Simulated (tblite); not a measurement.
C6H10FO: frequency calculation

The run: frequency calculation of C6H10FO, multiplicity 2. Method and program: GFN2-xTB harmonic vibrations, gas phase (tblite 0.8.0).

It belongs to a series of runs on one base structure; here: H removed from sp3 C.

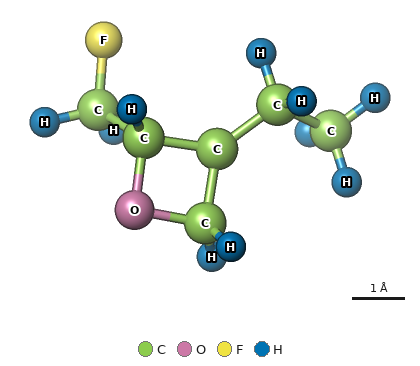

Figure 1. The input geometry (ball-and-stick view, seen at a tilt).

Input
```
{"job": {"kind": "ir", "xc": "GFN2-xTB", "basis": "xTB"}, "charge": 0, "multiplicity": 2}
C     -2.243181    -0.754661     0.570258
C     -1.321830     0.466328     0.504835
C     -0.092558     0.186856    -0.251965
C      0.212929    -0.367562    -1.596624
O      1.551834     0.141978    -1.500480
C      1.299873     0.709125    -0.209066
C      2.245987     0.137182     0.855937
F      2.054050     0.785580     2.047751
H     -2.511649    -1.078456    -0.432434
H     -1.744885    -1.576524     1.077886
H     -3.152315    -0.511721     1.114212
H     -1.046805     0.789461     1.511840
H     -1.882546     1.292974     0.040035
H      0.201612    -1.460441    -1.705989
H     -0.330752     0.071079    -2.445764
H      1.411631     1.805836    -0.206224
H      2.054315    -0.925970     1.026647
H      3.285531     0.295254     0.554165
```

The first line tells a small driver script what to run in tblite; the rest is the geometry in Å.

Hardware: 1 CPU thread, shared host.

Command:
```bash
OMP_NUM_THREADS=1 python <driver script> task.json out
```

Output
```
mode    cm-1     km/mol
  1      -1.4      0.09
  2      53.4      6.04
  3      56.3      1.67
  4     136.3      1.25
  5     182.8      7.02
  6     215.8      5.59
  7     266.4      3.96
  8     371.7      3.27
  9     425.3     15.73
 10     434.2      7.28
 11     670.3      0.86
 12     793.9      7.41
 13     839.8      4.38
 14     892.8      0.66
 15     972.6      3.00
 16    1005.5      2.83
 17    1016.6      3.30
 18    1026.3     32.03
 19    1051.4    128.92
 20    1055.5      8.50
 21    1062.5     12.69
 22    1066.2      7.66
 23    1085.7      0.98
 24    1145.1      6.32
 25    1171.2     16.32
 26    1208.2     12.41
 27    1215.4      2.71
 28    1229.3      4.86
 29    1258.2      5.39
 30    1304.6      5.69
 31    1310.1      3.35
 32    1402.7      3.41
 33    1417.4     21.54
 34    1437.3      2.46
 35    1445.0      1.80
 36    1451.4      0.90
 37    1496.3      3.81
 38    1501.7      4.35
 39    2811.7     46.21
 40    2820.0     18.14
 41    2826.6     55.95
 42    2873.2     40.46
 43    2958.3     20.56
 44    2962.9     25.94
 45    2974.3     18.63
 46    3041.0     38.49
 47    3041.9     34.57
 48    3045.7     22.09
```

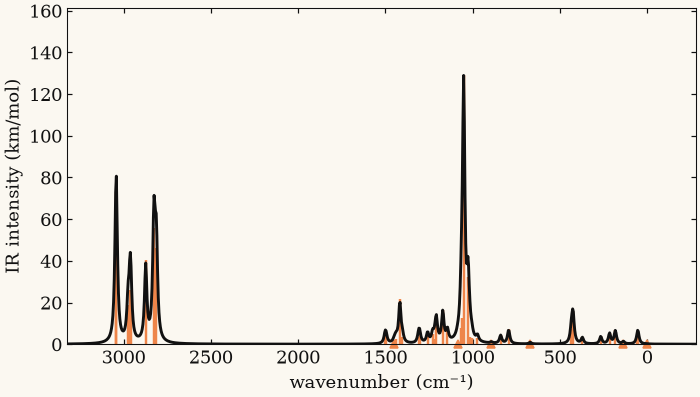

Figure 2. Harmonic infrared spectrum, unscaled: sticks (degenerate modes added up, dark ones marked on the axis) with a Lorentzian envelope of 16 cm⁻¹ full width, scaled to the tallest stick. 48 modes from 1i to 3046 cm⁻¹, none imaginary beyond the noise of the force constants (under 8i cm⁻¹). The strongest line is at 1051 cm⁻¹ (129 km/mol).

Summary

| quantity | value |
| --- | --- |
| outcome | converged |
| total energy | −725.1219 eV |
| zero-point energy | 91.5360 kcal/mol |
| peak memory | 0.18 GiB |

The GFN2-xTB harmonic vibrations run behind this (18 atoms in its input) took 0.44 s of wall time on one thread of Arm Neoverse V2. The machine was shared with other jobs, which can slow a run.
